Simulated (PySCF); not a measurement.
# Run report: SiPH5O2, geometry relaxation

The run: geometry relaxation of SiPH5O2. Method and program: PBE0-D3(BJ)/def2-SVP geometry optimisation, gas phase (PySCF 2.14.0).

It belongs to a series of runs on one base structure; here: H on Si replaced by PH2.

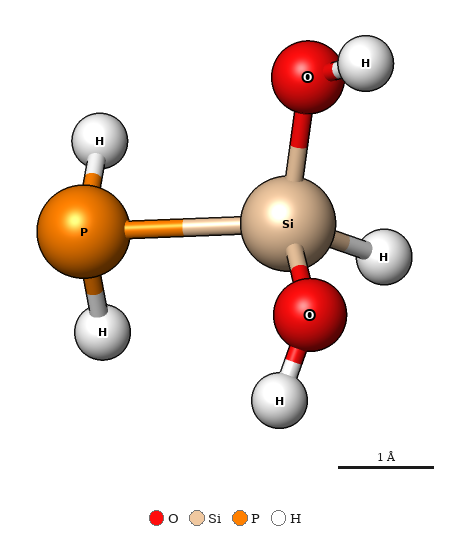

The input geometry (ball-and-stick view, seen at a tilt).

Key numbers

```csv
quantity,value
outcome,converged
total energy,−783.661450 hartree
dipole moment,3.25 D
point group,C1
hardware,"1 CPU thread, shared host"
wall time,52 s
peak memory,0.37 GiB
```

Input file
```
{"job": {"xc": "PBE0", "basis": "def2-SVP", "d3": "d3bj", "grid": 1, "shake": 0.01, "kind": "geom"}, "charge": 0, "multiplicity": 1}
O     -0.928940    -1.363720     0.681320
Si    -0.314680    -0.179160    -0.249050
O     -1.433360     1.022640    -0.315830
P      1.559730     0.492060     0.842770
H     -1.899780    -1.448160     0.700260
H     -0.107960    -0.673870    -1.609120
H     -1.168050     1.898410    -0.596680
H      2.197480     0.966500    -0.285520
H      2.153360    -0.731850     0.798130
```

The first line tells a small driver script what to run in PySCF; the rest is the geometry in Å.

Run as:
```bash
OMP_NUM_THREADS=1 python <driver script> task.json out
```

The program's output
```
step   0  E = -783.65562629  max force = 0.029032
step   1  E = -783.66021197  max force = 0.005276
step   2  E = -783.66041752  max force = 0.000794
step   3  E = -783.66043777  max force = 0.000355
step   4  E = -783.66046400  max force = 0.000880
step   5  E = -783.66050213  max force = 0.001203
step   6  E = -783.66055174  max force = 0.001473
step   7  E = -783.66061870  max force = 0.001845
step   8  E = -783.66070628  max force = 0.001382
step   9  E = -783.66078944  max force = 0.000762
step  10  E = -783.66083769  max force = 0.000793
step  11  E = -783.66090558  max force = 0.001255
step  12  E = -783.66099192  max force = 0.001438
step  13  E = -783.66109108  max force = 0.001130
step  14  E = -783.66116574  max force = 0.000656
step  15  E = -783.66119332  max force = 0.000878
step  16  E = -783.66121977  max force = 0.001298
step  17  E = -783.66127980  max force = 0.001521
step  18  E = -783.66133599  max force = 0.002409
step  19  E = -783.66142861  max force = 0.001178
step  20  E = -783.66144541  max force = 0.000469
step  21  E = -783.66145021  max force = 0.000257
optimisation converged
```

Trajectory as extended XYZ (Å, eV, eV/Å), 22 frames, from step=0 to step=21
```
9
Properties=species:S:1:pos:R:3:forces:R:3 step=0 energy=-21324.35575
O    -0.9289   -1.3637    0.6813   -1.0603  -0.7440   0.6235
Si   -0.3147   -0.1792   -0.2490    0.6458   0.3539   0.0948
O    -1.4334    1.0226   -0.3158   -0.4016   0.3785   0.0753
P     1.5597    0.4921    0.8428   -1.3560   1.1042   0.9258
H    -1.8998   -1.4482    0.7003    0.6550   0.0393  -0.0123
H    -0.1080   -0.6739   -1.6091    0.2807  -0.1876  -0.5903
H    -1.1681    1.8984   -0.5967   -0.0047   0.1684  -0.0435
H     2.1975    0.9665   -0.2855    0.5502   0.3802  -0.9659
H     2.1534   -0.7319    0.7981    0.6909  -1.4929  -0.1076
9
Properties=species:S:1:pos:R:3:forces:R:3 step=1 energy=-21324.48054
O    -0.9290   -1.3650    0.7234    0.1514   0.0729   0.0209
Si   -0.3151   -0.1491   -0.2163   -0.0057  -0.0111  -0.0467
O    -1.4838    1.0266   -0.3478    0.0371  -0.0721   0.0292
P     1.4991    0.5795    0.9164    0.2104  -0.1367  -0.1278
H    -1.7988   -1.7034    0.5016   -0.1285  -0.0267  -0.0560
H     0.0317   -0.6468   -1.5869   -0.0291   0.0002   0.0516
H    -1.2369    1.9129   -0.6214    0.0191   0.0172  -0.0172
H     2.1701    1.0502   -0.2716   -0.1298  -0.1149   0.1861
H     2.1229   -0.7212    0.8698   -0.1248   0.2713  -0.0401
9
Properties=species:S:1:pos:R:3:forces:R:3 step=2 energy=-21324.48613
O    -0.9279   -1.3656    0.7238   -0.0044  -0.0201   0.0148
Si   -0.3103   -0.1518   -0.2140    0.0007   0.0079   0.0006
O    -1.4766    1.0236   -0.3460   -0.0008   0.0042   0.0041
P     1.4985    0.5814    0.9214    0.0237  -0.0274  -0.0030
H    -1.8011   -1.6983    0.4948    0.0011   0.0137  -0.0141
H     0.0324   -0.6522   -1.5813    0.0038  -0.0105   0.0041
H    -1.2262    1.9084   -0.6229    0.0039  -0.0028  -0.0096
H     2.1528    1.0451   -0.2653   -0.0165  -0.0058   0.0147
H     2.1185   -0.7068    0.8568   -0.0117   0.0408  -0.0117
9
Properties=species:S:1:pos:R:3:forces:R:3 step=3 energy=-21324.48668
O    -0.9313   -1.3675    0.7250   -0.0088  -0.0125   0.0129
Si   -0.3094   -0.1541   -0.2106    0.0037   0.0064  -0.0014
O    -1.4738    1.0226   -0.3464   -0.0043   0.0089   0.0039
P     1.4981    0.5811    0.9252   -0.0113  -0.0009   0.0183
H    -1.8046   -1.6955    0.4896    0.0004   0.0062  -0.0070
H     0.0354   -0.6569   -1.5764    0.0074  -0.0085   0.0004
H    -1.2208    1.9056   -0.6271    0.0012  -0.0035  -0.0094
H     2.1444    1.0503   -0.2619   -0.0004   0.0134  -0.0118
H     2.1223   -0.7016    0.8498    0.0120  -0.0095  -0.0059
9
Properties=species:S:1:pos:R:3:forces:R:3 step=4 energy=-21324.48739
O    -0.9400   -1.3705    0.7282   -0.0147   0.0059   0.0017
Si   -0.3080   -0.1592   -0.2041    0.0048  -0.0019  -0.0042
O    -1.4686    1.0204   -0.3487   -0.0025   0.0106   0.0051
P     1.4967    0.5789    0.9337   -0.0366   0.0156   0.0314
H    -1.8133   -1.6902    0.4807    0.0039  -0.0041   0.0056
H     0.0430   -0.6672   -1.5665    0.0085  -0.0042  -0.0012
H    -1.2107    1.8991   -0.6385   -0.0029  -0.0040  -0.0102
H     2.1271    1.0666   -0.2534    0.0106   0.0273  -0.0260
H     2.1338   -0.6940    0.8358    0.0291  -0.0453  -0.0021
9
Properties=species:S:1:pos:R:3:forces:R:3 step=5 energy=-21324.48843
O    -0.9579   -1.3744    0.7347   -0.0169   0.0365  -0.0203
Si   -0.3055   -0.1694   -0.1930    0.0026  -0.0173  -0.0036
O    -1.4582    1.0163   -0.3551    0.0052   0.0103   0.0082
P     1.4931    0.5717    0.9515   -0.0507   0.0188   0.0370
H    -1.8304   -1.6815    0.4677    0.0081  -0.0188   0.0227
H     0.0588   -0.6872   -1.5485    0.0064   0.0016  -0.0022
H    -1.1919    1.8855   -0.6656   -0.0087  -0.0046  -0.0133
H     2.0936    1.1040   -0.2319    0.0162   0.0354  -0.0272
H     2.1586   -0.6814    0.8075    0.0377  -0.0619  -0.0013
9
Properties=species:S:1:pos:R:3:forces:R:3 step=6 energy=-21324.48978
O    -0.9914   -1.3782    0.7466   -0.0113   0.0757  -0.0505
Si   -0.3012   -0.1883   -0.1752   -0.0056  -0.0363  -0.0006
O    -1.4372    1.0095   -0.3698    0.0206   0.0073   0.0149
P     1.4857    0.5532    0.9860   -0.0505   0.0075   0.0350
H    -1.8608   -1.6680    0.4505    0.0112  -0.0368   0.0414
H     0.0869   -0.7242   -1.5175    0.0008   0.0088  -0.0038
H    -1.1575    1.8576   -0.7242   -0.0153  -0.0074  -0.0193
H     2.0299    1.1785   -0.1800    0.0168   0.0354  -0.0164
H     2.2057   -0.6561    0.7508    0.0333  -0.0543  -0.0007
9
Properties=species:S:1:pos:R:3:forces:R:3 step=7 energy=-21324.49160
O    -1.0325   -1.3777    0.7604    0.0009   0.0949  -0.0664
Si   -0.2955   -0.2121   -0.1566   -0.0173  -0.0471   0.0013
O    -1.4068    1.0026   -0.3912    0.0334   0.0020   0.0225
P     1.4765    0.5226    1.0303   -0.0287  -0.0049   0.0126
H    -1.8963   -1.6551    0.4370    0.0117  -0.0449   0.0475
H     0.1191   -0.7707   -1.4823   -0.0067   0.0153  -0.0057
H    -1.1138    1.8163   -0.8100   -0.0175  -0.0099  -0.0253
H     1.9458    1.2737   -0.0954    0.0118   0.0207   0.0065
H     2.2636   -0.6157    0.6751    0.0123  -0.0261   0.0070
9
Properties=species:S:1:pos:R:3:forces:R:3 step=8 energy=-21324.49399
O    -1.0585   -1.3707    0.7693    0.0125   0.0710  -0.0483
Si   -0.2914   -0.2272   -0.1492   -0.0240  -0.0342   0.0018
O    -1.3822    1.0006   -0.4102    0.0323   0.0032   0.0287
P     1.4690    0.4946    1.0623    0.0013  -0.0086  -0.0208
H    -1.9178   -1.6521    0.4384    0.0092  -0.0346   0.0287
H     0.1370   -0.8011   -1.4644   -0.0101   0.0137  -0.0053
H    -1.0862    1.7813   -0.8859   -0.0137  -0.0129  -0.0273
H     1.8887    1.3416   -0.0160    0.0066  -0.0073   0.0270
H     2.3016   -0.5832    0.6229   -0.0140   0.0096   0.0155
9
Properties=species:S:1:pos:R:3:forces:R:3 step=9 energy=-21324.49625
O    -1.0702   -1.3572    0.7753    0.0137   0.0094   0.0042
Si   -0.2896   -0.2330   -0.1513   -0.0146   0.0019  -0.0009
O    -1.3644    1.0050   -0.4272    0.0187   0.0159   0.0354
P     1.4614    0.4694    1.0859    0.0228  -0.0088  -0.0392
H    -1.9250   -1.6606    0.4544    0.0046  -0.0112  -0.0123
H     0.1409   -0.8156   -1.4621   -0.0069   0.0061  -0.0037
H    -1.0774    1.7506   -0.9610   -0.0055  -0.0156  -0.0287
H     1.8615    1.3888    0.0601    0.0010  -0.0345   0.0248
H     2.3231   -0.5636    0.5931   -0.0339   0.0368   0.0202
9
Properties=species:S:1:pos:R:3:forces:R:3 step=10 energy=-21324.49756
O    -1.0638   -1.3499    0.7760    0.0003  -0.0182   0.0323
Si   -0.2918   -0.2257   -0.1555    0.0018   0.0139  -0.0076
O    -1.3656    1.0133   -0.4276    0.0087   0.0216   0.0408
P     1.4585    0.4667    1.0879    0.0165  -0.0046  -0.0226
H    -1.9146   -1.6720    0.4635    0.0029  -0.0004  -0.0296
H     0.1318   -0.8059   -1.4697   -0.0011   0.0042  -0.0042
H    -1.0887    1.7476   -0.9820   -0.0018  -0.0164  -0.0296
H     1.8793    1.3839    0.0698   -0.0014  -0.0272   0.0075
H     2.3150   -0.5742    0.6048   -0.0258   0.0271   0.0130
9
Properties=species:S:1:pos:R:3:forces:R:3 step=11 energy=-21324.49941
O    -1.0623   -1.3355    0.7803   -0.0239  -0.0512   0.0645
Si   -0.2937   -0.2143   -0.1553    0.0247   0.0151  -0.0236
O    -1.3576    1.0325   -0.4269   -0.0044   0.0331   0.0394
P     1.4541    0.4568    1.1004    0.0026   0.0169   0.0111
H    -1.9002   -1.6874    0.4660    0.0006   0.0122  -0.0440
H     0.1208   -0.7944   -1.4727    0.0061   0.0065  -0.0055
H    -1.1027    1.7264   -1.0407    0.0003  -0.0188  -0.0258
H     1.8942    1.3826    0.1010   -0.0018  -0.0055  -0.0181
H     2.3074   -0.5830    0.6153   -0.0043  -0.0082   0.0020
9
Properties=species:S:1:pos:R:3:forces:R:3 step=12 energy=-21324.50176
O    -1.0620   -1.3151    0.7853   -0.0375  -0.0709   0.0739
Si   -0.2957   -0.1935   -0.1509    0.0399   0.0030  -0.0309
O    -1.3456    1.0649   -0.4195   -0.0228   0.0382   0.0249
P     1.4516    0.4510    1.1154   -0.0219   0.0403   0.0483
H    -1.8771   -1.7039    0.4551   -0.0011   0.0248  -0.0431
H     0.1059   -0.7693   -1.4749    0.0154   0.0092  -0.0040
H    -1.1304    1.6951   -1.1122    0.0010  -0.0174  -0.0178
H     1.9266    1.3624    0.1216    0.0027   0.0216  -0.0419
H     2.2868   -0.6077    0.6473    0.0244  -0.0488  -0.0095
9
Properties=species:S:1:pos:R:3:forces:R:3 step=13 energy=-21324.50446
O    -1.0578   -1.3037    0.7868   -0.0249  -0.0537   0.0403
Si   -0.2966   -0.1727   -0.1449    0.0314  -0.0098  -0.0227
O    -1.3436    1.0901   -0.4062   -0.0206   0.0300   0.0218
P     1.4532    0.4619    1.1205   -0.0354   0.0437   0.0542
H    -1.8530   -1.7131    0.4332   -0.0068   0.0242  -0.0229
H     0.0966   -0.7376   -1.4765    0.0203   0.0066  -0.0029
H    -1.1634    1.6755   -1.1466   -0.0020  -0.0125  -0.0135
H     1.9679    1.3226    0.1024    0.0060   0.0294  -0.0437
H     2.2566   -0.6391    0.6985    0.0321  -0.0581  -0.0106
9
Properties=species:S:1:pos:R:3:forces:R:3 step=14 energy=-21324.50649
O    -1.0621   -1.2952    0.7862    0.0054  -0.0337  -0.0146
Si   -0.2929   -0.1581   -0.1352    0.0017  -0.0125  -0.0001
O    -1.3342    1.1109   -0.3959    0.0064   0.0218   0.0040
P     1.4545    0.4731    1.1328   -0.0232   0.0284   0.0230
H    -1.8391   -1.7110    0.4001   -0.0145   0.0152   0.0089
H     0.1029   -0.7133   -1.4708    0.0127   0.0042   0.0015
H    -1.1956    1.6392   -1.1866   -0.0083  -0.0062  -0.0044
H     1.9896    1.2954    0.0918    0.0036   0.0134  -0.0168
H     2.2370   -0.6571    0.7448    0.0162  -0.0306  -0.0016
9
Properties=species:S:1:pos:R:3:forces:R:3 step=15 energy=-21324.50724
O    -1.0625   -1.2933    0.7803    0.0245  -0.0148  -0.0452
Si   -0.2897   -0.1488   -0.1316   -0.0184  -0.0071   0.0134
O    -1.3268    1.1252   -0.3894    0.0222   0.0099  -0.0050
P     1.4540    0.4819    1.1404   -0.0075   0.0062  -0.0004
H    -1.8333   -1.7074    0.3797   -0.0168   0.0113   0.0238
H     0.1097   -0.6938   -1.4706    0.0062   0.0006   0.0038
H    -1.2196    1.6172   -1.2080   -0.0106  -0.0044  -0.0002
H     2.0068    1.2735    0.0835   -0.0004  -0.0025   0.0050
H     2.2214   -0.6707    0.7828    0.0007   0.0009   0.0047
9
Properties=species:S:1:pos:R:3:forces:R:3 step=16 energy=-21324.50796
O    -1.0743   -1.2833    0.7672    0.0505  -0.0159  -0.0668
Si   -0.2804   -0.1378   -0.1277   -0.0427   0.0071   0.0249
O    -1.2955    1.1529   -0.3959    0.0383  -0.0052  -0.0217
P     1.4470    0.4835    1.1682    0.0158  -0.0127  -0.0347
H    -1.8375   -1.6925    0.3471   -0.0179   0.0097   0.0357
H     0.1326   -0.6750   -1.4662   -0.0058  -0.0051   0.0091
H    -1.2602    1.5559   -1.2675   -0.0085   0.0022   0.0061
H     2.0181    1.2615    0.1089   -0.0033  -0.0226   0.0351
H     2.2103   -0.6814    0.8330   -0.0263   0.0427   0.0123
9
Properties=species:S:1:pos:R:3:forces:R:3 step=17 energy=-21324.50959
O    -1.0683   -1.2823    0.7419    0.0595   0.0089  -0.0754
Si   -0.2712   -0.1211   -0.1325   -0.0513   0.0198   0.0226
O    -1.2717    1.1821   -0.3997    0.0382  -0.0243  -0.0034
P     1.4381    0.4983    1.1852    0.0336  -0.0441  -0.0494
H    -1.8363   -1.6784    0.3183   -0.0159   0.0063   0.0342
H     0.1520   -0.6404   -1.4748   -0.0088  -0.0144   0.0089
H    -1.3137    1.5136   -1.3004   -0.0080   0.0027  -0.0022
H     2.0591    1.2166    0.1109   -0.0092  -0.0331   0.0542
H     2.1721   -0.7045    0.9183   -0.0383   0.0782   0.0106
9
Properties=species:S:1:pos:R:3:forces:R:3 step=18 energy=-21324.51112
O    -1.0660   -1.2563    0.6564    0.0188   0.0189  -0.0618
Si   -0.2288   -0.0816   -0.1659   -0.0333   0.0662  -0.0290
O    -1.1569    1.2660   -0.4789    0.0603  -0.0727   0.0823
P     1.3933    0.5381    1.2487    0.0689  -0.0587  -0.0627
H    -1.8482   -1.6165    0.2277   -0.0036  -0.0149   0.0178
H     0.2466   -0.5909   -1.4945   -0.0165  -0.0576   0.0323
H    -1.4968    1.3450   -1.3734   -0.0151   0.0290  -0.0436
H     2.1606    1.1130    0.1822   -0.0143  -0.0342   0.0814
H     2.0563   -0.7330    1.1649   -0.0652   0.1239  -0.0166
9
Properties=species:S:1:pos:R:3:forces:R:3 step=19 energy=-21324.51364
O    -1.0655   -1.2804    0.6713    0.0277   0.0206  -0.0119
Si   -0.2429   -0.1029   -0.1582   -0.0226   0.0264   0.0016
O    -1.1939    1.2321   -0.4478    0.0228  -0.0341  -0.0019
P     1.3988    0.5185    1.2366    0.0285  -0.0486  -0.0338
H    -1.8626   -1.6336    0.2650    0.0014   0.0041   0.0001
H     0.2200   -0.6175   -1.4881   -0.0083  -0.0068  -0.0015
H    -1.4177    1.4104   -1.3649   -0.0043   0.0004   0.0015
H     2.1166    1.1731    0.1838   -0.0172  -0.0226   0.0386
H     2.1073   -0.7158    1.0696   -0.0279   0.0606   0.0072
9
Properties=species:S:1:pos:R:3:forces:R:3 step=20 energy=-21324.51410
O    -1.0697   -1.2724    0.6505    0.0046   0.0061   0.0122
Si   -0.2317   -0.0994   -0.1694   -0.0038   0.0192  -0.0047
O    -1.1603    1.2463   -0.4772    0.0064  -0.0239  -0.0051
P     1.3804    0.5231    1.2566    0.0117  -0.0198  -0.0140
H    -1.8700   -1.6189    0.2454    0.0038  -0.0007  -0.0102
H     0.2463   -0.6257   -1.4891   -0.0045  -0.0024  -0.0018
H    -1.4500    1.3726   -1.3845    0.0007   0.0058   0.0034
H     2.1277    1.1708    0.2224   -0.0073  -0.0084   0.0152
H     2.0875   -0.7126    1.1126   -0.0116   0.0241   0.0050
9
Properties=species:S:1:pos:R:3:forces:R:3 step=21 energy=-21324.51423
O    -1.0694   -1.2683    0.6513   -0.0035  -0.0069   0.0132
Si   -0.2312   -0.0978   -0.1712    0.0025   0.0073  -0.0055
O    -1.1592    1.2469   -0.4817    0.0017  -0.0061  -0.0058
P     1.3775    0.5228    1.2586   -0.0027   0.0027   0.0004
H    -1.8647   -1.6214    0.2422    0.0011  -0.0031  -0.0086
H     0.2457   -0.6278   -1.4901   -0.0015  -0.0001   0.0003
H    -1.4524    1.3711   -1.3882    0.0021   0.0047   0.0022
H     2.1299    1.1703    0.2292    0.0014   0.0020   0.0015
H     2.0838   -0.7120    1.1171   -0.0011  -0.0005   0.0023
```

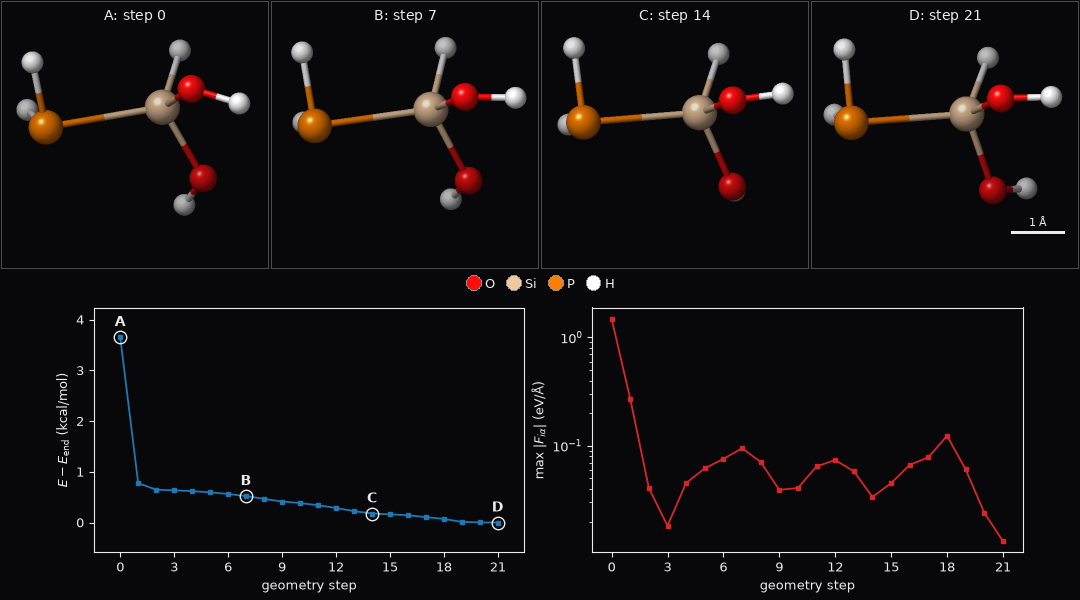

Frames of the relaxation (ball-and-stick view, seen at a tilt) above the curves, on which the letters mark them (steps are counted from 0).

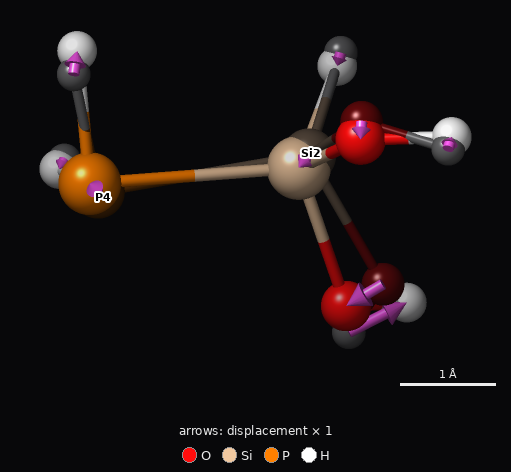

Start (faint) and end (solid) with the displacements as pink arrows, at true length (ball-and-stick view, seen at a tilt). The two geometries are laid on each other by the best rigid fit. The energy falls by 3.65 kcal/mol in 21 geometry steps. The largest force component goes from 1.5 to 0.013 eV/Å. The largest move after the best rigid fit is that of H7, 0.69 Å. By element the largest moves are H 0.69 Å, O 0.46 Å, P 0.19 Å, Si 0.17 Å. Among the contacts that change: P4–H9 1.361 → 1.430 Å, P4–H8 1.380 → 1.430 Å, Si2–H6 1.462 → 1.499 Å, O1–Si2 1.627 → 1.658 Å. Among the angles that change: O1–Si2–O3 107.4° → 112.4°, O3–Si2–P4 111.4° → 107.2°, Si2–O3–H7 119.5° → 116.8°. (Atoms are counted from 1 in the order of the input.)

Hardware used: one thread of Arm Neoverse V1. The machine was shared with other jobs.
